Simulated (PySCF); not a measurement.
**C5H10NSi2 (SMILES N#C/[C]=C\[SiH2]CC[SiH3]) (doublet): density, localisation and related maps**

```tsv
atom	x (Å)	y (Å)	z (Å)
N	2.3944	2.2311	1.9335
C	2.3597	1.3933	1.1202
C	2.4050	0.4092	0.2319
C	2.0959	-0.3872	-0.7326
Si	0.4455	-0.2549	-1.7122
C	-0.8704	-1.1904	-0.7046
C	-0.9954	-0.7725	0.7630
Si	-1.6728	0.9846	1.0567
H	2.7480	-1.2003	-1.0251
H	0.1215	1.1566	-1.9089
H	0.6946	-0.9333	-2.9906
H	-1.8380	-1.0671	-1.1963
H	-0.6441	-2.2610	-0.7493
H	-0.0214	-0.8664	1.2489
H	-1.6527	-1.4853	1.2690
H	-2.8662	1.1610	0.2208
H	-2.0405	1.1023	2.4672
H	-0.6717	1.9865	0.6968
```

Geometry: GFN2-xTB.

All numbers below come from UKS B3LYP, pcH-1 on C H N Si, non-relativistic, mean-field spin-orbit, GIAO in PySCF 2.14.0, density-fitted response routines.

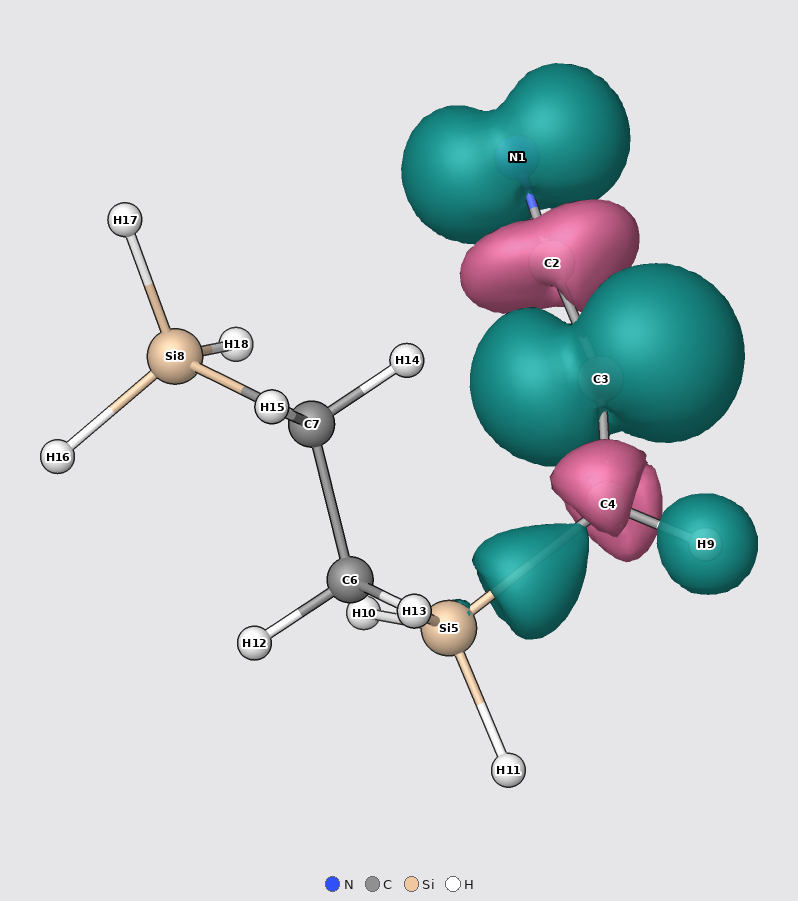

Figure 1. Isosurfaces of the spin density at +0.03 (teal) and −0.03 e/Å³ (pink), seen at a tilt.

### Where is the unpaired spin?

The unpaired spin (1 electron) lies mostly on C3 (about 0.5) and N1 (about 0.3), in electrons by Hirshfeld's partition.

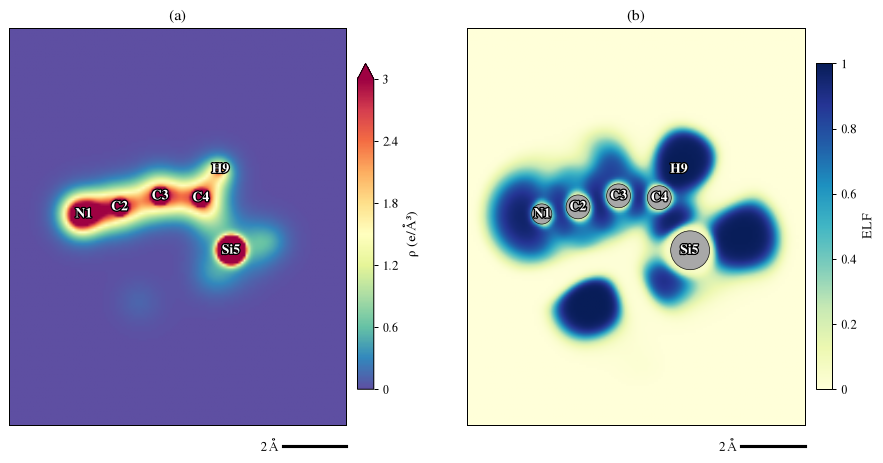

Figure 2. (a) total electron density; (b) ELF on the plane of atoms Si5, C4 and H9. Grey discs cover the atomic cores in the ELF map.

### What do the fields say about this system?

Atoms in the plane: N, C, Si and H.
C–N (1.17 Å): the density is about 3.4 e/Å³ at the midpoint; the ELF peaks at about 0.90 between the atoms: a short, multiple covalent bond.
C–C (1.29 Å): ρ is about 2.4 e/Å³ halfway; the ELF peaks at about 0.90 between the atoms (a short, multiple covalent bond).
C–Si (1.92 Å): ρ is about 0.85 e/Å³ halfway; the ELF peaks at about 0.95 between the atoms; localised, covalent bonding.
C–H (1.08 Å): ρ is about 2 e/Å³ halfway; the ELF climbs to about 1 towards the hydrogen, as it does in any bond to H: a covalent bond by its length.
The ELF also peaks beside N1, away from the bonds: non-bonding electrons, paired or unpaired.

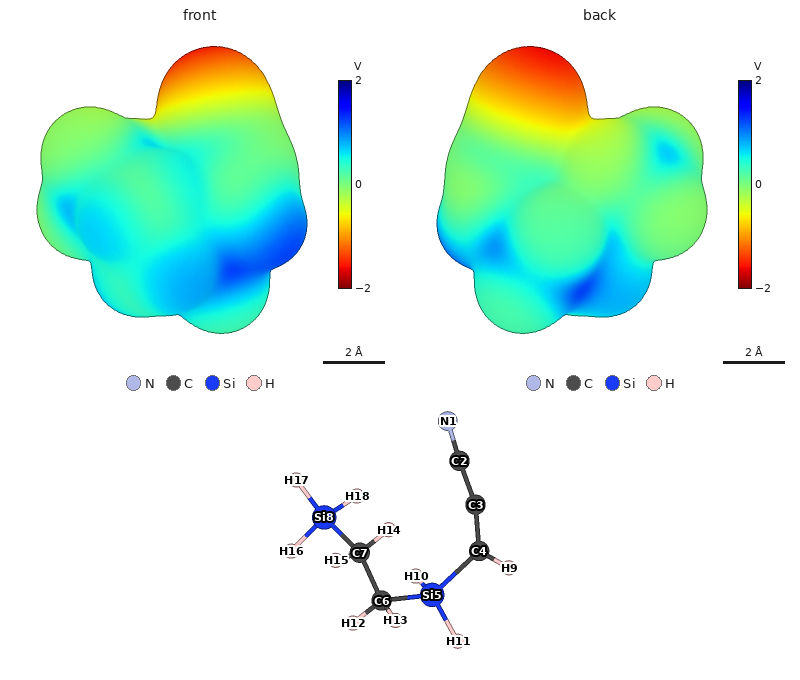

Figure 3. The molecular electrostatic potential painted on the density surface at 0.001 e/bohr³, seen from the front and from behind; red is negative and blue positive. The bare structure is drawn below in the same view.

### Where is the surface potential most negative and most positive?

The most negative region (about −1.6 V) lies over N1, the most positive (about +1.2 V) over Si5 and H9. N1 is a likely acceptor of a hydrogen bond.

Timing: the PySCF run behind this (18 atoms in its input) took 2.7 min on one thread of Arm Neoverse V2, with a peak memory of 1.1 GiB. The host was shared, so the time is rough.
